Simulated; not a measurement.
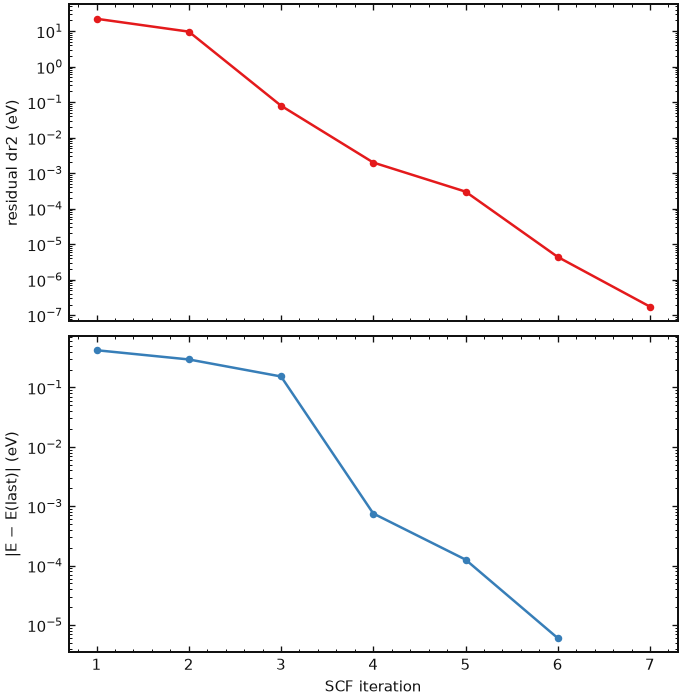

The plot shows the SCF iterations of a calculation: density residual dr2, distance of the Harris–Foulkes energy from its last value. dr2 is the charge part; the magnetisation has a residual of its own.

System: ReCl (Fm-3m, 8 atoms in the cell).
Method: DFT PBE, scalar-relativistic, plane waves, PAW; cutoff 420 eV, 6×4×4 k-mesh, Gaussian smearing of 0.1 eV, collinear spins.

### Did the calculation converge?

It did not finish: the time limit cut it off after 7 iterations. The residual is still falling at the last step (down to 1.7 × 10⁻⁷).

Time and hardware: the PBE single point behind this was stopped at its time limit after 30 s of wall time on one thread of Arm Neoverse V1. Shared host; development build.
